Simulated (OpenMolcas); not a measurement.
**SOF2 (thionyl fluoride), step by step**

Aim: a series of 16 runs (HF/ANO-RCC-VDZP, CASSCF(4,4)/ANO-RCC-VDZP, MC-PDFT[tLSDA](4,4)/ANO-RCC-VDZP, CASPT2[IPEA 0](4,4)/ANO-RCC-VDZP, MC-PDFT[trevPBE](4,4)/ANO-RCC-VDZP, SC-NEVPT2(4,4)/ANO-RCC-VDZP, CASPT2(4,4)/ANO-RCC-VDZP, CASPT2[IPEA 0.15](4,4)/ANO-RCC-VDZP, and more) of F2OS. 

The calculation is run with OpenMolcas 26.06.

1 further run of the same task is left out (it didn't finish).

## (1) The structure to begin with

SOF2: 4 atoms, total charge 0, spin state singlet. As SMILES, `O=S(F)F`. Geometry: relaxed at PBE0-D4/def2-TZVP.

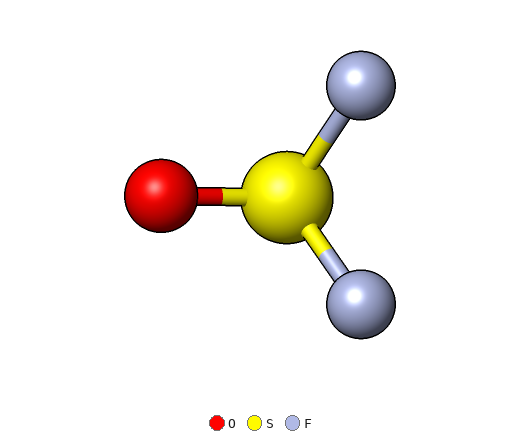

The structure, seen from a chosen angle (oxygen red, sulfur yellow, fluorine light blue).

## (2) A single-point energy at HF/ANO-RCC-VDZP (DKH2, RICD fitting) (run 1)

File step1.inp:

```
&GATEWAY
  Coord
  4
  bohr
  O      1.76198064     0.12585576    -1.92336325
  S     -0.28591556    -0.80540127    -0.46430571
  F     -2.12480805     1.51971775     0.00075589
  F      0.64874298    -0.84017224     2.38691307
  Basis=ANO-RCC-VDZP
  Group=NoSym
  RICD

&SEWARD

&SCF
  PrOrbitals=0
```

The run is started by

```sh
$ export MOLCAS_MEM=1860
$ pymolcas step1.inp > step1.log
```

Log (excerpt; [...] marks lines left out):

```text
--- Start Module: gateway ---
[...]
--- Stop Module: gateway /rc=_RC_ALL_IS_WELL_ ---
[...]
--- Start Module: seward ---
[...]
      Basis functions           60
--- Stop Module: seward /rc=_RC_ALL_IS_WELL_ ---
[...]
--- Start Module: scf ---
[...]
       Convergence after  12 Iterations
[...]
::    Total SCF energy                               -672.6317917629
[...]
      Total spin, S                                     0.0000000000
[...]
      Total electronic charge=   42.000000
      Total            charge=   -0.000000
[...]
      Dipole Moment (debye):
      Origin of the operator (angstrom)=   -0.0554   -0.0666   -0.0015
                   X= -1.3437E+00               Y= -1.6879E+00               Z= -1.0804E-01           Total=  2.1602E+00
      Quadrupole Moment (debye*angstrom):
[...]
--- Stop Module: scf /rc=_RC_ALL_IS_WELL_ ---
[...]
```

Run time: 5.4 s. Hardware: 1 thread of Intel Xeon Platinum 8259CL at 2.50GHz (Skylake/Cascade Lake), shared host; peak memory 0.082 GiB.

## (3) The vertical excitations at CASSCF(4,4)/ANO-RCC-VDZP (DKH2, RICD fitting, 3 states averaged) (run 2)

File step2.inp:

```
&gateway
coord
4
bohr
O      1.76198064     0.12585576    -1.92336325
S     -0.28591556    -0.80540127    -0.46430571
F     -2.12480805     1.51971775     0.00075589
F      0.64874298    -0.84017224     2.38691307
basis = ANO-RCC-VDZP
group = NoSym
ricd
&seward
&rasscf
fileorb = $CurrDir/step1.ScfOrb
spin = 1
nactel = 4 0 0
inactive = 19
ras2 = 4
ciroot = 3 3 1
orblisting = Few
orbappear = Compact
```

The run is started by

```sh
$ export MOLCAS_MEM=1860
$ pymolcas step2.inp > step2.log
```

Log (excerpt; [...] marks lines left out):

```text
--- Start Module: gateway ---
[...]
--- Stop Module: gateway /rc=_RC_ALL_IS_WELL_ ---
[...]
--- Start Module: seward ---
[...]
      Basis functions           60
--- Stop Module: seward /rc=_RC_ALL_IS_WELL_ ---
[...]
--- Start Module: rasscf ---
[...]
      Number of active orbitals                  4
[...]
      Spin quantum number                      0.0
[...]
      Active orbitals                            4
[...]
      Number of CSFs                            20
[...]
      Number of root(s) required                 3
[...]
      Convergence after 17 iterations
[...]
      printout of CI-coefficients larger than  0.05 for root  1
      energy=    -672.647904
      conf/sym  1111     Coeff  Weight
             1  2200   0.94542 0.89381
             3  2u0d   0.16765 0.02811
             4  u2d0  -0.23519 0.05531
             8  2002  -0.07877 0.00620
            10  udud   0.06567 0.00431
            12  0220  -0.07206 0.00519
[...]
      Natural orbitals and occupation numbers for root  1
      sym 1:   1.960226   1.963123   0.039915   0.036736
      Natural orbitals and occupation numbers for root  2
      sym 1:   1.999344   0.999909   1.000134   0.000612
      Natural orbitals and occupation numbers for root  3
      sym 1:   1.404512   1.626382   0.595717   0.373389
      ************************************************************************************************************************
      *                                                    Final results                                                     *
[...]
::    RASSCF root number  1 Total energy:   -672.64790395
::    RASSCF root number  2 Total energy:   -672.39846152
::    RASSCF root number  3 Total energy:   -672.34324694
[...]
      Total electronic charge=   42.000000
      Total            charge=   -0.000000
[...]
      Dipole Moment (debye):
      Origin of the operator (angstrom)=   -0.0554   -0.0666   -0.0015
                   X=  8.7157E-01               Y= -3.0835E-01               Z= -1.3184E+00           Total=  1.6102E+00
      Quadrupole Moment (debye*angstrom):
[...]
--- Stop Module: rasscf /rc=_RC_ALL_IS_WELL_ ---
[...]
```

Run time: 7.5 s. Hardware: 1 thread of Intel Xeon Platinum 8259CL at 2.50GHz (Skylake/Cascade Lake), shared host; peak memory 0.084 GiB.

The roots found:

```csv
excited state,energy (eV)
1,6.788
2,8.290
```

Runs 3 to 13 aren't shown in full; the table further down has their settings and results.

## (4) The distorted shape: the energy at MC-PDFT[ftPBE](4,4)/ANO-RCC-VDZP (DKH2, RICD fitting) (run 14)

File step14.input:

```
>>> EXPORT MOLCAS_PRINT=2
&GATEWAY
Coord
4
angstrom
O        0.920006       0.050842      -1.016154
S       -0.166996      -0.442767      -0.249031
F       -1.142040       0.797263       0.003635
F        0.371998      -0.475083       1.251418
Basis=ANO-RCC-VDZP
Group=NoSym
RICD
&SEWARD
&RASSCF
FileOrb=$CurrDir/step2.RasOrb
Spin=1
Nactel=4 0 0
Inactive=19
Ras2=4
OrbListing=Few
OrbAppear=Compact
&MCPDFT
KSDFT=FT:PBE
```

The run is started by

```sh
$ export MOLCAS_MEM=1860
$ pymolcas step14.input > step14.log
```

Log (excerpt; [...] marks lines left out):

```text
--- Start Module: gateway ---
[...]
--- Stop Module: gateway /rc=_RC_ALL_IS_WELL_ ---
[...]
      Basis functions           60
[...]
--- Start Module: rasscf ---
[...]
      Number of active orbitals                  4
[...]
      Spin quantum number                      0.0
[...]
      Active orbitals                            4
[...]
      Number of CSFs                            20
[...]
      Number of root(s) required                 1
[...]
      Convergence after 35 iterations
[...]
      printout of CI-coefficients larger than  0.05 for root  1
      energy=    -672.688448
      conf/sym  1111     Coeff  Weight
             1  2200   0.98464 0.96952
             8  2002  -0.07621 0.00581
            10  udud   0.07917 0.00627
            12  0220  -0.10514 0.01105
            15  uudd  -0.08079 0.00653
      Natural orbitals and occupation numbers for root  1
      sym 1:   1.963786   1.974527   0.036051   0.025636
      ************************************************************************************************************************
      *                                                    Final results                                                     *
[...]
::    RASSCF root number  1 Total energy:   -672.68844759
[...]
      Total electronic charge=   42.000000
      Total            charge=   -0.000000
[...]
      Dipole Moment (debye):
      Origin of the operator (angstrom)=   -0.0611   -0.0840   -0.0043
                   X= -1.0302E+00               Y= -1.5580E+00               Z= -3.8429E-01           Total=  1.9069E+00
      Quadrupole Moment (debye*angstrom):
[...]
--- Stop Module: rasscf /rc=_RC_ALL_IS_WELL_ ---
[...]
--- Start Module: mcpdft ---
[...]
 ###    WARNING: Deprecation warning: KSDF should be replaced                ###
 ###    with FUNC keyword                                                    ###
 ###############################################################################
[...]
::    MCPDFT root number  1 Total energy:   -674.22336827
--- Stop Module: mcpdft /rc=_RC_ALL_IS_WELL_ ---
[...]
```

It took 9.3 s on 1 thread of Intel Xeon Platinum 8259CL at 2.50GHz (Skylake/Cascade Lake), shared host; peak memory 0.084 GiB.

Run 15 isn't shown in full; the table further down has it.

[end of part 1 of 2]
